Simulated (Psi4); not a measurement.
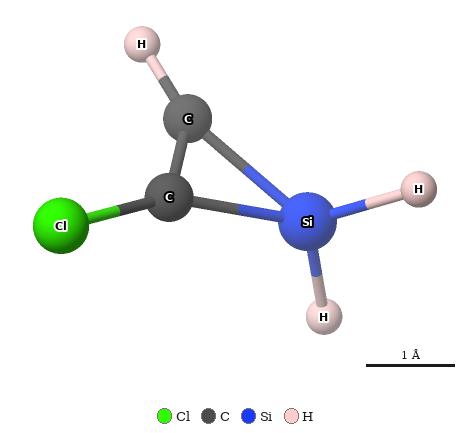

**Figure 1.** The input geometry (ball-and-stick view, seen at a tilt).

## Run report: C$_{2}$H$_{3}$ClSi, single-point calculation

C$_{2}$H$_{3}$ClSi, computed with PBE0/aug-cc-pVDZ, RKS (Psi4 1.11).

The geometry comes from this level: PBE0-D4/def2-TZVP.

Input file (calc.py):
```python
import psi4

psi4.set_memory('1600 MB')
psi4.set_num_threads(1)
psi4.set_output_file('c2h3clsi.out', False)

m = psi4.geometry("""
0 1
Cl    -1.169200    -2.293300     0.411500
C     -0.358000    -0.819900     0.163200
C      0.836800    -0.330000     0.466700
Si    -0.185900     0.871600    -0.438900
H      1.727500    -0.673800     0.975600
H     -0.837800     2.011300     0.248800
H      0.047800     1.166200    -1.872600
symmetry c1
""")

psi4.set_options(dict(basis='aug-cc-pVDZ', scf_type='df'))

e_tot = psi4.energy("pbe0", molecule=m)
print(f'total energy {e_tot:.8f} hartree = {e_tot * 27.211386:.5f} eV')
```

Launch command:
```bash
python calc.py
```

What the program printed:
```
Psi4 1.11 release

   => Loading Basis Set <=

    Name: AUG-CC-PVDZ
    Role: ORBITAL
    Keyword: BASIS

         ---------------------------------------------------------
                                   SCF
                              RKS Reference
                        1 Threads,   1525 MiB Core
         ---------------------------------------------------------

  ==> Geometry <==

    Molecular point group: c1
    Full point group: C1

    Geometry (in Angstrom), charge = 0, multiplicity = 1:

       Center              X                  Y                   Z               Mass
    ------------   -----------------  -----------------  -----------------  -----------------
         CL          -0.731316441538    -1.547657617312     0.311286458102    34.968852682000
         C            0.079883558462    -0.074257617312     0.062986458102    12.000000000000
         C            1.274683558462     0.415642382688     0.366486458102    12.000000000000
         SI           0.251983558462     1.617242382688    -0.539113541898    27.976926534650
         H            2.165383558462     0.071842382688     0.875386458102     1.007825032230
         H           -0.399916441538     2.756942382688     0.148586458102     1.007825032230
         H            0.485683558462     1.911842382688    -1.972813541898     1.007825032230

  Running in c1 symmetry.

  Rotational constants: A =      0.53782  B =      0.08216  C =      0.07314 [cm^-1]
  Rotational constants: A =  16123.40411  B =   2463.19322  C =   2192.80981 [MHz]
  Nuclear repulsion =  179.922318629891919

  Charge       = 0
  Multiplicity = 1
  Electrons    = 46
  Nalpha       = 23
  Nbeta        = 23

  ==> Algorithm <==

  SCF Algorithm Type is DF.
  DIIS enabled.
  MOM disabled.
  Fractional occupation disabled.
  Guess Type is SAD.
  Energy threshold   = 1.00e-06
  Density threshold  = 1.00e-06
  Integral threshold = 1.00e-12

  ==> Primary Basis <==

  Basis Set: AUG-CC-PVDZ
    Blend: AUG-CC-PVDZ
    Number of shells: 55
    Number of basis functions: 127
    Number of Cartesian functions: 135
    Spherical Harmonics?: true
    Max angular momentum: 2

  ==> DFT Potential <==

   => LibXC <=

    Version 7.1.2

   => Composite Functional: PBE0 <=

    PBE0 Hyb-GGA Exchange-Correlation Functional

    Deriv               =              1
    GGA                 =           TRUE
    Meta                =          FALSE

    Exchange Hybrid     =           TRUE
    MP2 Hybrid          =          FALSE

   => Exchange Functionals <=

    0.7500   Perdew, Burke & Ernzerhof

   => Exact (HF) Exchange <=

    0.2500               HF

   => Correlation Functionals <=

    1.0000   Perdew, Burke & Ernzerhof

   => LibXC Density Thresholds  <==

    XC_HYB_GGA_XC_PBEH:  1.00E-15

   => Molecular Quadrature <=

    Radial Scheme          =       TREUTLER
    Pruning Scheme         =           NONE
    Nuclear Scheme         =       TREUTLER

    Blocking Scheme        =         OCTREE
    BS radius alpha        =              1
    Pruning alpha          =              1
    Radial Points          =             75
    Spherical Points       =            302
    Total Points           =         153096
    Total Blocks           =           1210
    Max Points             =            256
    Max Functions          =            127
    Weights Tolerance      =       1.00E-15

   => Loading Basis Set <=

    Name: (AUG-CC-PVDZ AUX)
    Role: JKFIT
    Keyword: DF_BASIS_SCF

  ==> Integral Setup <==

  DFHelper Memory: AOs need 0.068 GiB; user supplied 0.596 GiB.
  SCF_SUBTYPE=INCORE selected. In-core MEM_DF algorithm will be used.
  Using in-core AOs.

  ==> MemDFJK: Density-Fitted J/K Matrices <==

    J tasked:                   Yes
    K tasked:                   Yes
    wK tasked:                   No
    Memory [MiB]:               610
    Algorithm:                 Core
    Schwarz Cutoff:           1E-12
    Mask sparsity (%):       0.0000
    Fitting Condition:        1E-10

   => Auxiliary Basis Set <=

  Basis Set: (AUG-CC-PVDZ AUX)
    Blend: AUG-CC-PVDZ-JKFIT
    Number of shells: 172
    Number of basis functions: 524
    Number of Cartesian functions: 607
    Spherical Harmonics?: true
    Max angular momentum: 3

  Cached 100.0% of DFT collocation blocks in 0.521 [GiB].

  Minimum eigenvalue in the overlap matrix is 7.0416388190E-05.
  Reciprocal condition number of the overlap matrix is 7.5753615626E-06.
    Using symmetric orthogonalization.

  ==> Pre-Iterations <==

  SCF Guess: Superposition of Atomic Densities via on-the-fly atomic UHF (no occupation information).

   -------------------------
    Irrep   Nso     Nmo
   -------------------------
     A        127     127
   -------------------------
    Total     127     127
   -------------------------

  ==> Iterations <==

                           Total Energy        Delta E     RMS |[F,P]|

   @DF-RKS iter SAD:  -827.06923417539804   -8.27069e+02   0.00000e+00
   @DF-RKS iter   1:  -826.86796155076343    2.01273e-01   6.63028e-03 DIIS/ADIIS
   @DF-RKS iter   2:  -826.22872443469532    6.39237e-01   9.89182e-03 DIIS/ADIIS
   @DF-RKS iter   3:  -827.26886640298005   -1.04014e+00   5.37737e-04 DIIS/ADIIS
   @DF-RKS iter   4:  -827.27102652204962   -2.16012e-03   3.99026e-04 DIIS/ADIIS
   @DF-RKS iter   5:  -827.27259390148572   -1.56738e-03   1.18843e-04 DIIS/ADIIS
   @DF-RKS iter   6:  -827.27270687026942   -1.12969e-04   4.74273e-05 DIIS
   @DF-RKS iter   7:  -827.27272625110436   -1.93808e-05   8.66809e-06 DIIS
   @DF-RKS iter   8:  -827.27272690036887   -6.49265e-07   2.63172e-06 DIIS
   @DF-RKS iter   9:  -827.27272697826766   -7.78988e-08   3.58244e-07 DIIS
  Energy and wave function converged.

  ==> Post-Iterations <==

   Electrons on quadrature grid:
      Ntotal   =   45.9999991693 ; deviation = -8.307e-07

    Orbital Energies [Eh]
    ---------------------

    Doubly Occupied:

       1A   -101.737189     2A    -66.291543     3A    -10.301000
       4A    -10.256499     5A     -9.551842     6A     -7.286474
       7A     -7.277321     8A     -7.276328     9A     -5.359007
      10A     -3.693589    11A     -3.693315    12A     -3.691640
      13A     -0.912702    14A     -0.820133    15A     -0.573173
      16A     -0.543520    17A     -0.489321    18A     -0.413322
      19A     -0.403816    20A     -0.366985    21A     -0.323511
      22A     -0.288572    23A     -0.288552

    Virtual:

      24A     -0.023318    25A     -0.019683    26A      0.004446
      27A      0.014994    28A      0.022796    29A      0.032991
      30A      0.033968    31A      0.059156    32A      0.062714
      33A      0.063753    34A      0.069892    35A      0.090799
      36A      0.098280    37A      0.099174    38A      0.108770
      39A      0.113621    40A      0.116987    41A      0.130272
      42A      0.133701    43A      0.138816    44A      0.148262
      45A      0.160578    46A      0.178248    47A      0.189232
      48A      0.211757    49A      0.222160    50A      0.261594
      51A      0.264741    52A      0.268001    53A      0.276913
      54A      0.302619    55A      0.321092    56A      0.324542
      57A      0.339883    58A      0.352838    59A      0.356070
      60A      0.361563    61A      0.368543    62A      0.387533
      63A      0.390075    64A      0.425946    65A      0.435621
      66A      0.442456    67A      0.462821    68A      0.465658
      69A      0.488483    70A      0.499271    71A      0.518272
      72A      0.520607    73A      0.533807    74A      0.544274
      75A      0.561138    76A      0.572740    77A      0.633605
      78A      0.651452    79A      0.681953    80A      0.683539
      81A      0.703357    82A      0.715926    83A      0.748318
      84A      0.760513    85A      0.798874    86A      0.827943
      87A      0.829995    88A      0.885673    89A      0.908553
      90A      0.919952    91A      0.927473    92A      0.998947
      93A      1.034050    94A      1.042535    95A      1.096110
      96A      1.115658    97A      1.125420    98A      1.172977
      99A      1.179495   100A      1.191728   101A      1.199002
     102A      1.228885   103A      1.245772   104A      1.338897
     105A      1.375676   106A      1.387182   107A      1.453374
     108A      1.507806   109A      1.575699   110A      1.617798
     111A      1.619087   112A      1.667620   113A      1.694696
     114A      1.729664   115A      1.734102   116A      1.823247
     117A      1.885309   118A      1.979124   119A      1.989812
     120A      2.077314   121A      2.104593   122A      2.155767
     123A      2.165680   124A      2.281845   125A      2.382989
     126A      2.541850   127A      2.986683

    Final Occupation by Irrep:
              A
    DOCC [    23 ]
    NA   [    23 ]
    NB   [    23 ]

  @DF-RKS Final Energy:  -827.27272697826766

   => Energetics <=

    Nuclear Repulsion Energy =            179.9223186298919188
    One-Electron Energy =               -1498.1563916067814262
    Two-Electron Energy =                 536.8882025105411913
    DFT Exchange-Correlation Energy =     -45.9268565119192829
    Empirical Dispersion Energy =           0.0000000000000000
    VV10 Nonlocal Energy =                  0.0000000000000000
    Total Energy =                       -827.2727269782676558

Computation Completed

Properties will be evaluated at   0.000000,   0.000000,   0.000000 [a0]

Properties computed using the SCF density matrix

 Multipole Moments:

 ------------------------------------------------------------------------------------
     Multipole            Electronic (a.u.)      Nuclear  (a.u.)        Total (a.u.)
 ------------------------------------------------------------------------------------

 L = 1.  Multiply by 2.5417464519 to convert [e a0] to [Debye]
 Dipole X            :         -2.4732858            2.7853499            0.3120641
 Dipole Y            :         -5.4625171            5.8962282            0.4337111
 Dipole Z            :          1.1437287           -1.1862244           -0.0424957
 Magnitude           :                                                    0.5359993

 ------------------------------------------------------------------------------------

	total time  =         12 seconds =       0.20 minutes
```

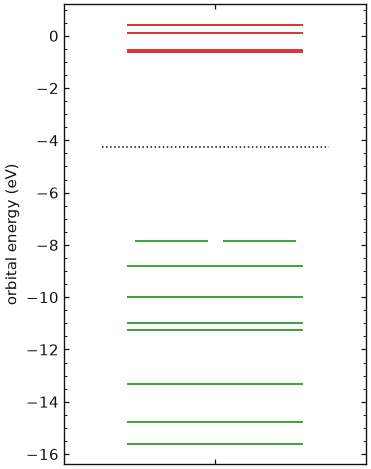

**Figure 2.** Orbital energies near the frontier; the dotted line parts filled from empty levels, and levels within 0.02 eV of each other stand side by side. Highest filled −7.85 eV, lowest empty −0.63 eV, 7.22 eV apart.

Key numbers:

- outcome: converged
- total energy: −827.272727 hartree
- basis functions: 127
- HOMO: −7.85 eV
- LUMO: −0.63 eV
- dipole moment: 1.36 D
- hardware: 1 thread of Intel Xeon @ 2.50GHz (Skylake/Cascade Lake), 12 GiB of memory available, shared host
- wall time: 14 s
- peak memory: 0.83 GiB
